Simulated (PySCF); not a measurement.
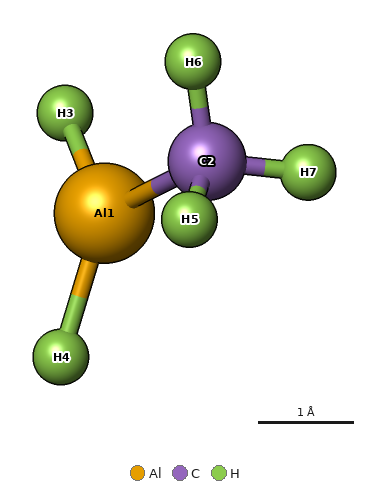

Fig. 1: The structure (ball-and-stick view, seen at a tilt; atoms are numbered from 1 in the order of the input). Sticks mark near contacts. Bond lengths as drawn: Al–C 1.95 Å, Al–H 1.59 Å and C–H 1.09 to 1.10 Å.

Run report: CH₅Al, frequency calculation

System: CH₅Al.
Method: RKS PBE0-D4/def2-TZVP, density fitting (PySCF 2.14.0).

The geometry comes from this level: PBE0-D4/def2-TZVP.

### Input file
```python
import json, numpy as np
from pyscf import gto, scf, dft, mp, cc
EV, BOHR = 27.211386245988, 0.529177210903
mol = gto.M(atom="""
Al -0.558410 -0.125666 -0.741343
C 0.416594 -0.902459 0.758371
H 0.128965 0.014467 -2.168888
H -2.065525 0.351456 -0.567798
H 0.077230 -0.518521 1.723850
H 1.495803 -0.746745 0.681266
H 0.255168 -1.987431 0.776686
""", basis="def2-tzvp", charge=0, spin=0, max_memory=7225, verbose=0)
def mean_field(mol, dm=None):
    mf = dft.RKS(mol, xc="pbe0").density_fit()
    mf.conv_tol = 1e-9; mf.grids.level = 4
    mf.kernel(dm0=dm)
    if not mf.converged: mf = mf.newton().run(mf.mo_coeff, mf.mo_occ)
    assert mf.converged
    return mf
def d4(mol):
    from pyscf.dispersion.dftd4 import DFTD4Dispersion
    real = gto.M(atom=[(mol.atom_pure_symbol(i), mol.atom_coord(i)) for i in range(7)], unit='B', charge=mol.charge, spin=None, basis='def2-svp', verbose=0)
    r = DFTD4Dispersion(real, xc="pbe0", atm=True).get_dispersion(grad=True); return r["energy"], r["gradient"]
def energy_and_gradient(mol, dm=None):
    mf = mean_field(mol, dm); e, g = d4(mol)
    return mf, (mf.e_tot + e) * EV, (mf.nuc_grad_method().kernel()[:7] + g) * EV / BOHR
out = {}
from pyscf.hessian import thermo
mf = mean_field(mol); n = mol.natm; h = mf.Hessian().kernel(); x0 = mol.atom_coords()
for i in range(n):
    for a in range(3):
        g = []
        for s in (1, -1):
            x = x0.copy(); x[i, a] += s * 0.005; g.append(d4(mol.set_geom_(x, unit='B', inplace=False))[1])
        h[i, :, a, :] += (g[0] - g[1]) / 0.01
for i in range(n): h[i, i] -= h[i].sum(0)  # translational sum rule: the analytic Hessian lacks the grid's response
w = thermo.harmonic_analysis(mol, h, imaginary_freq=False)['freq_wavenumber']; r = w[w > 0] * 1.239842e-4; T = [298.15, 498.15, 698.15, 898.15]
print("Vibrations: " + " ".join(f"{a:.2f}" for a in w) + f" cm⁻¹, zero-point energy {r.sum() / 2:.6f} eV")
A = [r.sum() / 2 + 8.617333e-5 * t * np.log(1 - np.exp(-r / 8.617333e-5 / t)).sum() for t in T]
out.update(energy=(mf.e_tot + d4(mol)[0]) * EV, converged=True, hessian=(h.transpose(0, 2, 1, 3).reshape(3 * n, -1) * EV / BOHR**2).round(5).tolist(), temperatures=T, free_energy=A)
out['s2'] = mf.spin_square()[0]; out['nelec'] = mol.nelec
print(f"Total energy {out['energy']:.6f} eV, <S^2> {out['s2']:.4f}")
json.dump(out, open("out.json", "w"), default=float)
```

Launched with:
```bash
OMP_NUM_THREADS=4 python run.py
```

### Log
```
Vibrations: -12.08 407.94 462.30 636.33 709.48 749.46 800.13 1218.03 1436.77 1442.09 1908.19 1909.98 3031.03 3104.28 3133.08 cm⁻¹, zero-point energy 1.298677 eV
Total energy -7711.080098 eV, <S^2> 0.0000
```

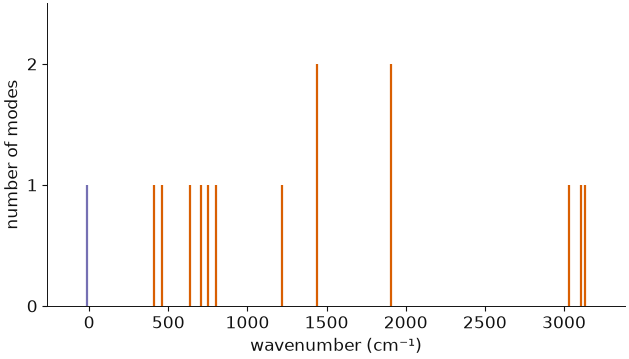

Fig. 2: Harmonic vibrational wavenumbers from the force constants; neighbouring modes closer than 14 cm⁻¹ are counted in one stick, and imaginary ones are drawn at negative wavenumbers. 15 modes from 12i to 3133 cm⁻¹, 1 imaginary beyond 8i (12i cm⁻¹): not a clean minimum; so soft a mode can be a shallow saddle, an incomplete relaxation or noise of the force constants.

### Summary

- outcome: converged
- total energy: −7711.0801 eV
- hardware: 4 threads of AMD EPYC, 23 GiB of memory available, shared host
- wall time: 38 s (CPU time 2.2 min)
- peak memory: 1.3 GiB
